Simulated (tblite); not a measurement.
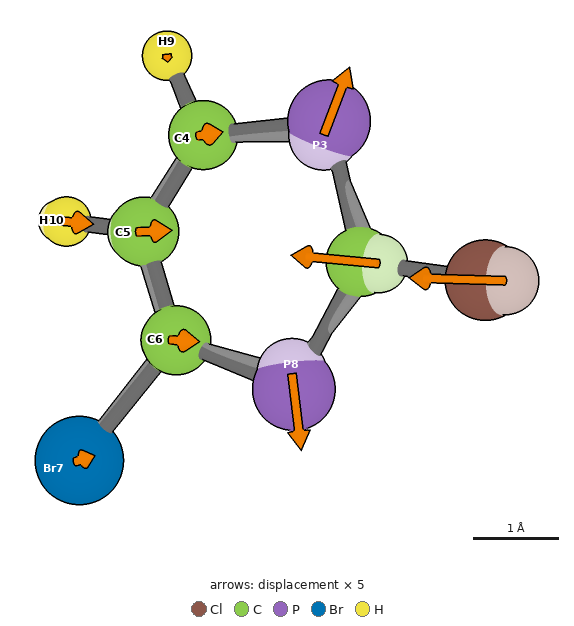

This is a relaxation of C4H2BrClP2. The starting structure is drawn faded, the final one solid; orange arrows show the displacements, 5 times their true length. The two geometries are superimposed by the best rigid fit.

A ball-and-stick model, seen at a tilt.

The calculation used GFN2-xTB geometry optimisation, gas phase (tblite 0.8.0). 

Question: Describe the change and its energy.

Answer: After 18 geometry steps the energy has fallen by 24.0 kcal/mol. The Cl atom moves most after the best rigid fit: 0.27 Å. By element the largest moves are Cl 0.27 Å, C 0.24 Å, P 0.19 Å, H 0.10 Å, Br 0.06 Å. Some distances before and after: P–P 2.848 → 3.199 Å, C–Cl 1.769 → 1.743 Å, C–P 1.723 → 1.742 Å, C–C 1.387 → 1.379 Å. Among the angles between lasting bonds that change: P–C–P 111.2° → 133.5°, C–P–C 117.7° → 100.3°, C–P–C 117.5° → 101.3°. The run took 0.27 s on 1 thread of Arm Neoverse N1, with other jobs on the host.
